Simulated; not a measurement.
# BP monolayer under biaxial strain in the plane of the sheet

Wanted: the shifts of the zone-centre modes of BP monolayer with strain.

Calculated with an electronic-structure code; DFT LDA, scalar-relativistic, plane waves, PAW; PAW set soft_1.

## 1. The structure

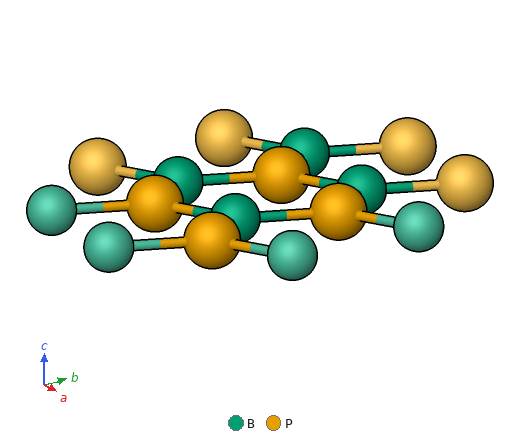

The starting structure, seen from a free direction (boron teal, phosphorus orange). 2×2×1 cells are drawn. Some periodic images of atoms are drawn too.

The cell holds 2 atoms: 1 B and 1 P. Cell: a = 3.210 Å, b = 3.210 Å, c = 23.800 Å, α = 90.0°, β = 90.0°, γ = 120.0°. Vacuum lies along c. The height across the vacuum is the one that the program set for its solve, not the one typed.

## 2. Bringing the structure to rest

The cell and atoms are relaxed, since residual forces and stress would shift the frequencies. The program lengthens the typed cell of 20.0 Å along the normal to 23.8 Å, as its cut-off of the electrostatics needs, and moves no atom.

input.yaml reads:

```yaml
crystal:
  lattice:
    - [3.21, 0.0, 0.0]
    - [-1.605, 2.77994, 0.0]
    - [0.0, 0.0, 20.0]
  atoms:
    - { symbol: B, position: [0.333333, 0.666667, 0.5] }
    - { symbol: P, position: [0.666667, 0.333333, 0.5] }
  periodic: [true, true, false]
kpoints:
  mp_grid: { grid: [12, 12, 1] }
hamiltonian:
  xc: lda
  pseudopotentials: { kind: paw, paw: { folder: soft_1 }, xc_functional: pbe }
scf:
  occupations: { method: gaussian, width: 0.02 }
output:
  forces: true
  stress: true
  eigenvalues: true
  write_density: true
  write_potential: true
  elf: true
  volumetric_format: npy
relax:
  adjacent_minimum: "off"
  f_tol: 0.005
  max_steps: 80
  cell: { stress_2d_tol: 0.02 }
```

Started as:

```sh
$ dft run input.yaml --threads 4 --pin off --max-ram 16384MiB --backend cpu --events-out ev --progress --plain --runs-dir out
```

Numbers of over 12 decimals in the logs are rounded to 6 here.

What it wrote:

```text
Warning: crystal.periodic: the lattice vector that does not repeat stood 0.000° off the slab's normal, 20.000 Å along it as the deck builds it. The run solves the slab on a vector along the normal, 23.800 Å long, with every atom where it was (on the deck's vector they left 20.00 Å outside them, and the widest stretch free of ions among them is 0.00 Å). A fractional position that the run reports is one of the run's ce [...]
Warning: the atoms were moved onto the symmetric positions of the space group found under crystal.symmetry.tolerance 1.0e-5 (fractional; no operation is sought that the atoms, as they stand in a round, miss by more than twice it, and no atom is moved by as much as it), and the run uses the moved positions. Before a round's move an operation carried an atom to 3.21e-6 Å from where it should land, the largest such dist [...]
crystal.periodic: the lattice vector that does not repeat stood 0.000° off the slab's normal, 20.000 Å along it as the deck builds it. The run solves the slab on a vector along the normal, 23.800 Å long, with every atom where it was (on the deck's vector they left 20.00 Å outside them, and the widest stretch free of ions among them is 0.00 Å). A fractional position that the run reports is one of the run's cell, which [...]
Engine: dft, aarch64-unknown-linux-gnu
Pseudopotentials: kind: paw
Pseudopotential: B, paw, valence charge 3, recommended cutoff 420 eV (normal), soft_1/B.paw
Pseudopotential: P, paw, valence charge 5, recommended cutoff 420 eV (normal), soft_1/P.paw
Functional definition: SPW92
  exchange = slater_x
  correlation = pw_c
Crystal: 2 atoms, lattice volume = 212.382 Å³
Basis set: ecut = 420 eV, 4207 PW (Γ)
Bands: 8, of which v1, the nominal top of the filled ones, is band 4 counted from 1 (3 counted from 0)
Symmetry: 12 space group operations
Space group: P-6m2 (ITA 187), of the structure as read, at distance tolerance 6.0e-5 Å
k-points: 19 of 144 (time reversal used)
Non-local potential: B, projectors of the file, l = 0: 2, l = 1: 2, l = 2: 1
Non-local potential: P, projectors of the file, l = 0: 2, l = 1: 2, l = 2: 1
PAW form: soft (Blöchl's): semilocal exchange-correlation on the pseudo side does not see the compensation charge
PAW frozen core: B, regenerated for the run's functional, and the local potential with it (the file was generated under x = pbe(κ = 0.804, μ = 0.219515), c = pbe(β = 0.066725))
PAW frozen core: P, regenerated for the run's functional, and the local potential with it (the file was generated under x = pbe(κ = 0.804, μ = 0.219515), c = pbe(β = 0.066725))
PAW one-centre angular grid: B, 110 points (default); XC on 64 Gauss nodes
PAW one-centre angular grid: P, 110 points (default); XC on 64 Gauss nodes
Initial density: superposition of atomic densities (neutral atoms: chi_scale 0, normalization atom)
Initial wavefunctions: pseudopotential atomic-orbital guess
Functional: x = slater, c = lda
SCF iter   1: F=—  HF=-876.459690 eV  |F-HF|=—  |Δ(HF+E_count)|=         —  Δρ=3.08e-2  dr2=2.43e0  ethr=3.10e-3  ⟨swp⟩=12.2  Hψ=2203  notcnv=0
preconditioner: auto → LDOS  [insulator: Δε(μ)=0.025 eV  Ē_g=11.937 eV  σ=0.020 eV  W_gap=0.63  n_scr=10 (ndim 8)  ℏωp=7.2 eV  f_vac=0.770  D(μ)=1.05/eV (n_scr^D=6)  ε∞_Penn≈1.4  β→1.0]
SCF iter   2: F=—  HF=-875.592114 eV  |F-HF|=—  |Δ(HF+E_count)|=   8.68e-1  Δρ=1.03e-2  dr2=1.51e-1  ethr=3.10e-3  ⟨swp⟩=5.2  Hψ=636  notcnv=0
preconditioner: auto → none  [insulator: Δε(μ)=1.031 eV  Ē_g=11.168 eV  σ=0.020 eV  W_gap=1.00  n_scr=10 (ndim 8)  ℏωp=7.2 eV  f_vac=0.786  D(μ)=0.00/eV (n_scr^D=0)  ε∞_Penn≈1.4  β→0.5]
SCF iter   3: F=—  HF=-875.574103 eV  |F-HF|=—  |Δ(HF+E_count)|=   1.80e-2  Δρ=1.76e-3  dr2=3.32e-3  ethr=1.89e-3  ⟨swp⟩=3.1  Hψ=411  notcnv=0
SCF iter   4: F=—  HF=-875.576756 eV  |F-HF|=—  |Δ(HF+E_count)|=   2.65e-3  Δρ=6.35e-4  dr2=1.18e-3  ethr=4.15e-5  ⟨swp⟩=4.6  Hψ=473  notcnv=0
SCF iter   5: F=—  HF=-875.576511 eV  |F-HF|=—  |Δ(HF+E_count)|=   2.45e-4  Δρ=9.75e-5  dr2=9.02e-6  ethr=1.47e-5  ⟨swp⟩=2.5  Hψ=300  notcnv=0
SCF iter   6: F=—  HF=-875.576531 eV  |F-HF|=—  |Δ(HF+E_count)|=   1.96e-5  Δρ=1.07e-5  dr2=1.96e-7  ethr=1.13e-7  ⟨swp⟩=3.3  Hψ=376  notcnv=0
iter 7 did not close the SCF: its close was put off until two iterations running show no level that it waits for move by more than its bar (scf_convergence_deferred on its scf_iter line)
SCF iter   7: F=-875.576532 eV  HF=-875.576532 eV  |F-HF|=5.51e-10  |Δ(HF+E_count)|=   9.41e-7  Δρ=1.20e-6  dr2=1.57e-9  ethr=1.25e-9  ⟨swp⟩=18.8  Hψ=1722  notcnv=0
iter 8 did not close the SCF: its close was put off until two iterations running show no level that it waits for move by more than its bar (scf_convergence_deferred on its scf_iter line)
SCF iter   8: F=-875.576532 eV  HF=-875.576532 eV  |F-HF|=2.14e-11  |Δ(HF+E_count)|=  6.43e-10  Δρ=2.98e-7  dr2=8.66e-11  ethr=1.97e-11  ⟨swp⟩=7.6  Hψ=928  notcnv=0
SCF iter   9: F=-875.576532 eV  HF=-875.576532 eV  |F-HF|=9.09e-13  |Δ(HF+E_count)|=  1.94e-11  Δρ=5.82e-8  dr2=3.31e-12  ethr=1.08e-12  ⟨swp⟩=6.9  Hψ=802  notcnv=0
SCF 1 converged in 9 iterations: F = -875.576532 eV  dr2 = 3.31e-12
  greatest PAW one-centre occupation: 0.763 electrons in one spin orbital (limit 2), on the P atom at site 1 (counted from 0), in its partial waves of l = 0
relax step   1: F+E_penalty+E_count = -875.57653202 eV  Δ(F+E_penalty+E_count) = +0.000e0 eV  max|allowed force component| = 1.480e-16 eV/Å  Δτ_max = 0.0000 Å  P = -1.807 N/m  Ω = 212.382 Å³  fix = [c, alpha, beta]  reactions: c -0.000 N/m  (9 SCF iters, dr2 threshold 1.00e-7 eV, accepted)
Crystal: 2 atoms, lattice volume = 210.459 Å³
Basis set: ecut = 420 eV, 4147 PW (Γ)
Initial density: handed on by an earlier stage of this run
Initial wavefunctions: those handed on with the density
iter 1 solved again at ethr=2.96e-5 eV; its pass at ethr=3.10e-3 eV (dr2=2.37e-3 eV) is discarded
SCF iter   1: F=—  HF=-875.584544 eV  |F-HF|=—  |Δ(HF+E_count)|=         —  Δρ=8.30e-4  dr2=2.26e-3  ethr=2.96e-5  ⟨swp⟩=2.8  Hψ=1680  notcnv=0
preconditioner: auto → none  [insulator: Δε(μ)=0.791 eV  Ē_g=11.276 eV  σ=0.020 eV  W_gap=1.00  n_scr=10 (ndim 8)  ℏωp=7.2 eV  f_vac=0.788  D(μ)=0.00/eV (n_scr^D=0)  ε∞_Penn≈1.4]
SCF iter   2: F=—  HF=-875.583756 eV  |F-HF|=—  |Δ(HF+E_count)|=   7.88e-4  Δρ=2.53e-4  dr2=1.63e-4  ethr=2.82e-5  ⟨swp⟩=2.7  Hψ=302  notcnv=0
SCF iter   3: F=—  HF=-875.583697 eV  |F-HF|=—  |Δ(HF+E_count)|=   5.86e-5  Δρ=7.54e-5  dr2=1.09e-5  ethr=2.04e-6  ⟨swp⟩=3.1  Hψ=271  notcnv=0
[...]
SCF iter   1: F=—  HF=-875.587784 eV  |F-HF|=—  |Δ(HF+E_count)|=         —  Δρ=9.89e-4  dr2=3.15e-3  ethr=4.10e-5  ⟨swp⟩=2.6  Hψ=1692  notcnv=0
preconditioner: auto → none  [insulator: Δε(μ)=0.768 eV  Ē_g=11.340 eV  σ=0.020 eV  W_gap=1.00  n_scr=12 (ndim 8)  ℏωp=7.3 eV  f_vac=0.789  D(μ)=0.00/eV (n_scr^D=0)  ε∞_Penn≈1.4]
SCF iter   2: F=—  HF=-875.586675 eV  |F-HF|=—  |Δ(HF+E_count)|=   1.11e-3  Δρ=2.93e-4  dr2=2.12e-4  ethr=3.94e-5  ⟨swp⟩=3.0  Hψ=316  notcnv=0
SCF iter   3: F=—  HF=-875.586605 eV  |F-HF|=—  |Δ(HF+E_count)|=   6.96e-5  Δρ=8.78e-5  dr2=1.39e-5  ethr=2.65e-6  ⟨swp⟩=2.8  Hψ=259  notcnv=0
SCF iter   4: F=—  HF=-875.586595 eV  |F-HF|=—  |Δ(HF+E_count)|=   1.02e-5  Δρ=2.85e-5  dr2=1.03e-6  ethr=1.74e-7  ⟨swp⟩=2.7  Hψ=253  notcnv=0
iter 5 did not close the SCF: its close was put off until two iterations running show no level that it waits for move by more than its bar (scf_convergence_deferred on its scf_iter line)
SCF iter   5: F=-875.586594 eV  HF=-875.586594 eV  |F-HF|=3.52e-8  |Δ(HF+E_count)|=   3.87e-7  Δρ=5.67e-6  dr2=5.66e-8  ethr=2.50e-9  ⟨swp⟩=17.6  Hψ=1622  notcnv=0
iter 6 did not close the SCF: its close was put off until two iterations running show no level that it waits for move by more than its bar (scf_convergence_deferred on its scf_iter line)
SCF iter   6: F=-875.586594 eV  HF=-875.586594 eV  |F-HF|=1.85e-10  |Δ(HF+E_count)|=   2.12e-8  Δρ=4.78e-7  dr2=3.52e-10  ethr=7.07e-10  ⟨swp⟩=9.4  Hψ=1074  notcnv=0
SCF iter   7: F=-875.586594 eV  HF=-875.586594 eV  |F-HF|=2.05e-12  |Δ(HF+E_count)|=  1.16e-10  Δρ=3.92e-8  dr2=2.75e-12  ethr=4.40e-12  ⟨swp⟩=6.9  Hψ=921  notcnv=0
SCF 3 converged in 7 iterations: F = -875.586594 eV  dr2 = 2.75e-12
  greatest PAW one-centre occupation: 0.766 electrons in one spin orbital (limit 2), on the P atom at site 1 (counted from 0), in its partial waves of l = 0
relax step   3: F+E_penalty+E_count = -875.58659429 eV  Δ(F+E_penalty+E_count) = -2.901e-3 eV  max|allowed force component| = 1.850e-16 eV/Å  Δτ_max = 0.0000 Å  P = +0.042 N/m  Ω = 208.232 Å³  energy of the carried Pulay correction = +2.732e-4 eV  fix = [c, alpha, beta]  reactions: c +0.000 N/m  (7 SCF iters, dr2 threshold 2.00e-7 eV, accepted)
[...]
relax step   4: F+E_penalty+E_count = -875.58659319 eV  Δ(F+E_penalty+E_count) = +1.105e-6 eV  max|allowed force component| = 9.252e-17 eV/Å  Δτ_max = 0.0000 Å  P = -0.001 N/m  Ω = 208.324 Å³  energy of the carried Pulay correction = +2.671e-4 eV  fix = [c, alpha, beta]  reactions: c -0.000 N/m  (4 SCF iters, dr2 threshold 4.49e-9 eV, accepted)
Initial wavefunctions: pseudopotential atomic-orbital guess (no wavefunctions were taken with the density)
iter 1 solved again at ethr=7.43e-6 eV; its pass at ethr=3.10e-3 eV (dr2=5.95e-4 eV) is discarded
SCF iter   1: F=—  HF=-875.586360 eV  |F-HF|=—  |Δ(HF+E_count)|=         —  Δρ=1.20e-5  dr2=4.06e-8  ethr=7.43e-6  ⟨swp⟩=4.0  Hψ=2686  notcnv=0
eigensolver tolerance schedule: the retry pair's looser diagonalisation over-reported the residual by 14634.83 of it (diagonalisation noise at an unbounded share of the residual, at the tolerance the schedule requests for it); recorded, not acted on — ethr = c·dr2/N_el stays at c = 1.0e-1
preconditioner: auto → none  [insulator: Δε(μ)=0.804 eV  Ē_g=11.305 eV  σ=0.020 eV  W_gap=1.00  n_scr=12 (ndim 8)  ℏωp=7.3 eV  f_vac=0.789  D(μ)=0.00/eV (n_scr^D=0)  ε∞_Penn≈1.4]
SCF iter   2: F=—  HF=-875.586354 eV  |F-HF|=—  |Δ(HF+E_count)|=   5.95e-6  Δρ=6.42e-6  dr2=2.03e-8  ethr=5.08e-10  ⟨swp⟩=5.6  Hψ=471  notcnv=0
SCF iter   3: F=—  HF=-875.586354 eV  |F-HF|=—  |Δ(HF+E_count)|=   8.99e-9  Δρ=3.21e-6  dr2=2.56e-9  ethr=2.53e-10  ⟨swp⟩=2.9  Hψ=245  notcnv=0
SCF iter   4: F=—  HF=-875.586354 eV  |F-HF|=—  |Δ(HF+E_count)|=   3.95e-9  Δρ=1.35e-6  dr2=5.62e-10  ethr=3.20e-11  ⟨swp⟩=1.8  Hψ=189  notcnv=0
SCF iter   5: F=—  HF=-875.586354 eV  |F-HF|=—  |Δ(HF+E_count)|=  8.32e-10  Δρ=3.79e-7  dr2=1.66e-10  ethr=7.03e-12  ⟨swp⟩=1.9  Hψ=201  notcnv=0
SCF iter   6: F=—  HF=-875.586354 eV  |F-HF|=—  |Δ(HF+E_count)|=  1.14e-13  Δρ=7.33e-8  dr2=9.74e-12  ethr=2.07e-12  ⟨swp⟩=2.8  Hψ=256  notcnv=0
SCF iter   7: F=-875.586354 eV  HF=-875.586354 eV  |F-HF|=6.82e-13  |Δ(HF+E_count)|=  4.55e-13  Δρ=3.17e-8  dr2=2.14e-12  ethr=1.00e-12  ⟨swp⟩=9.7  Hψ=1007  notcnv=0
SCF 5 converged in 7 iterations: F = -875.586354 eV  dr2 = 2.14e-12
relax step   5: F+E_penalty+E_count = -875.58635391 eV  Δ(F+E_penalty+E_count) = +2.393e-4 eV  max|allowed force component| = 1.758e-16 eV/Å  Δτ_max = 0.0000 Å  P = -0.007 N/m  Ω = 208.324 Å³  fix = [c, alpha, beta]  reactions: c -0.000 N/m  stress off target by 6.91e-3 N/m on what of the cell is left free  SCF on the basis re-selected at this cell (its energy is not comparable with the rows above)  (7 SCF iters)
basis re-selected at this cell: Δ(F+E_penalty+E_count) = +2.393e-4 eV, ΔP = -0.006 N/m vs the last step (what re-selecting the basis moved, of the pressure what is left beyond the Pulay correction that the steps carried, after the strain that the cell walked since its last selection, with what the two solves' SCF thresholds leave and, on support functions, any second-order correction that the steps lacked; it is no m [...]
WARN: The output density's exchange-correlation potential varies sharply where the density is thin. Do not read a vacuum level from v_tot or v_xc, or from such a field of the output density. On a cell that repeats whose density bears no net charge and no dipole along the vacuum's axis use v_es (v_loc + v_h of the components); under efield.dipole_correction with no amplitude use v_es + v_field, which holds any externa [...]
SCF converged after 7 iterations
Free energy (F): -875.586354 eV
Harris-Foulkes:  -875.586354 eV  (|F-HF|=6.82e-13)
Internal energy: -875.586354 eV  (E = F + TS)
E sigma→0 (E₀):  -875.586354 eV
Fermi energy:    -4.863298 eV
--- Per-component energies (eV) ---
  E_band       = -90.797902
  E_kinetic    = 118.875686
  E_local      = -3598.618684  (includes V_loc(G=0)·N_el)
  E_nonlocal   = 42.641276
  E_hartree    = 1728.379249
  E_xc         = -104.303183
  E_vxc        = -99.028654  (∫ρ·V_xc dr)
  E_paw        = -601.563909  (= ΣΔE_a)
  E_vpaw       = -11.426016  (= ΣTr[D̂ρ^β])
  E_aug_tail   = 0.000008  (compensation charges beyond the density's cutoff)
  E_ewald      = 1538.840018
  E_core_change = 0.163186  (= ΣΔE_core)
  E_smearing   = -0.000000  (= −TS)
  E_closure    = 0.000000  (closes the sum)
  Σ components = -875.586354   (vs F -875.586354, Δ=0.00e0)
--- Forces (eV/Å), atoms counted from 1 ---
  atom   1  B      0.00000000     0.00000000     0.00000000
  atom   2  P     -0.00000000     0.00000000     0.00000000
  max |Σ_I F_I| component: 3.89e-16 eV/Å
--- 2D stress c σ (N/m, compression-positive) ---
       -0.006909      -0.000000       0.000000
       -0.000000      -0.006909      -0.000000
        0.000000      -0.000000      -0.000000
  P = ½ c Tr σ = -0.0069 N/m
--- Band table (eV; the first three rows and the last of 19) ---
  k-point 0: bands = ["-19.0630", "-9.5854", "-6.9319", "-6.9319", "-1.5763 (-1.5764°)", "-0.5880", "-0.5880", "-0.2532"]
  k-point 1: bands = ["-18.9556", "-9.4677", "-7.4603", "-7.1420", "-1.4553 (-1.4554°)", "-0.7727 (-0.7727°)", "-0.1501", "-0.1190"]
  k-point 2: bands = ["-18.6363", "-9.1170", "-8.7189", "-7.6265", "-1.2995 (-1.2995°)", "-0.9567 (-0.9567°)", "0.2801", "0.9507"]
  k-point 18: bands = ["-15.5588", "-13.1432", "-11.7202", "-5.2654", "-4.4612", "0.9167", "2.0575", "3.0826"]
  ° read free of the cell's end (the report's vacuum.weakly_bound_levels)
--- Relaxed structure (4 steps of the walk, 4 accepted, 1 SCFs on fresh bases) ---
  F+E_penalty+E_count = -875.58635391 eV   max|allowed force component| = 1.758e-16 eV/Å   (the final SCF, on the basis selected at the relaxed cell)
  cell:  # Å, volume = 208.3243 Å³
    - [3.179188, 0, 0]
    - [-1.589594, 2.753257, 0]
    - [0, 0, 23.8]
  atoms:
    - { symbol: B, position: [0.333333, 0.666667, 0.420168] }
    - { symbol: P, position: [0.666667, 0.333333, 0.420168] }
```

It took 7 s on 4 threads of Arm Neoverse V1, shared host; peak memory 0.44 GiB; 26 s of CPU time.

The steps of the relaxation:

| step | energy less that of the first step (eV) | largest force component (eV/Å) | volume (Å³) |
| --- | --- | --- | --- |
| 1 | 0.0000 | 0.0000 | 212.38 |
| 2 | -0.0072 | 0.0000 | 210.46 |
| 3 | -0.0101 | 0.0000 | 208.23 |
| 4 | -0.0101 | 0.0000 | 208.32 |
| 5* | -0.0098 | 0.0000 | 208.32 |

Relaxation steps marked * repeat the geometry before them on a plane-wave basis chosen anew for their cell, so energy and pressure can jump there.

The run keeps the 12 symmetry operations that it works with, so distortions that break them were not tested.

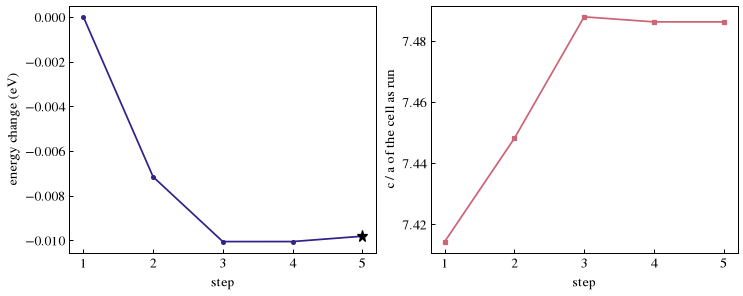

Energy and cell shape along the relaxation. Stars mark steps on a basis chosen anew.

| cell as run | before | after | change |
| --- | --- | --- | --- |
| a (Å) | 3.210 | 3.179 | -1.0 % |
| b (Å) | 3.210 | 3.179 | -1.0 % |

The relaxed structure:

```
B P
1.0
     3.17919    0.00000    0.00000
    -1.58959    2.75326    0.00000
     0.00000    0.00000   23.80000
B P
1 1
Direct
  0.33333 0.66667 0.42017
  0.66667 0.33333 0.42017
```

This step gave:

```
gap on the k-mesh : 0.8042 eV
area per atom     : 4.377 Å²
```

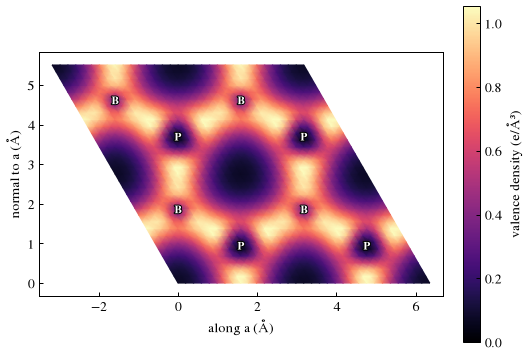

Valence density in the ab plane at fractional z = 0.420, with atoms of B and P within 0.2 Å of it. It is the smooth field of the valence electrons, not physical close to the nuclei.

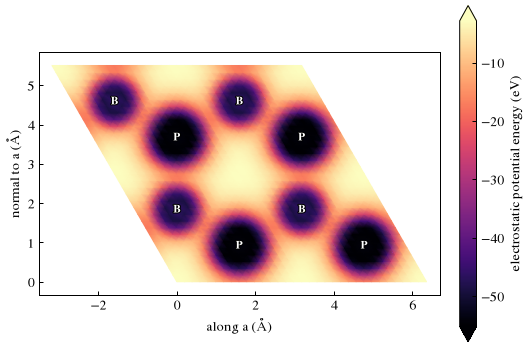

Electrostatic potential energy in the ab plane at fractional z = 0.420, with atoms of B and P within 0.2 Å of it. With pseudopotentials it is smooth inside the atoms' cores, unlike the true potential.

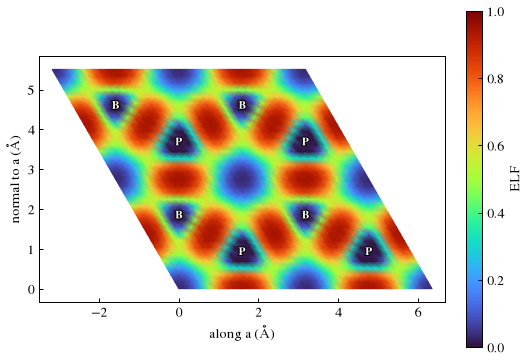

ELF in the ab plane at fractional z = 0.420, with atoms of B and P within 0.2 Å of it. It is the smooth field of the valence electrons, not physical close to the nuclei.

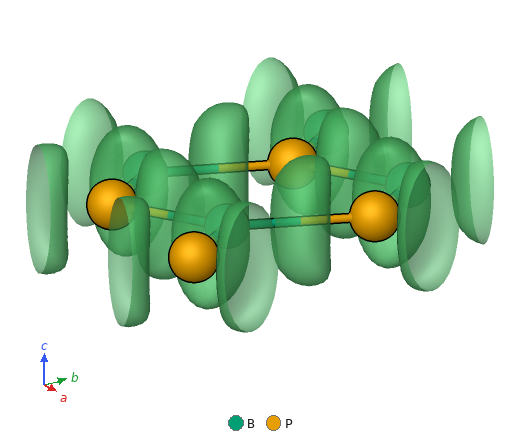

Surface of ELF = 0.85. 2×2×1 cells are drawn.

The cell shrank by 1.0 % in its periodic edges.

(Continued in part 2 of 2.)

[Logs are printed without paths, hosts, clocks, repeated set-up lines and the standing remarks that a program may print on its own settings, such as how far it seeks lower states.]

[Hosts, paths, dates, database ids (printed as entryN), source tags and the programs' standing remarks are cut or masked in the printed files.]
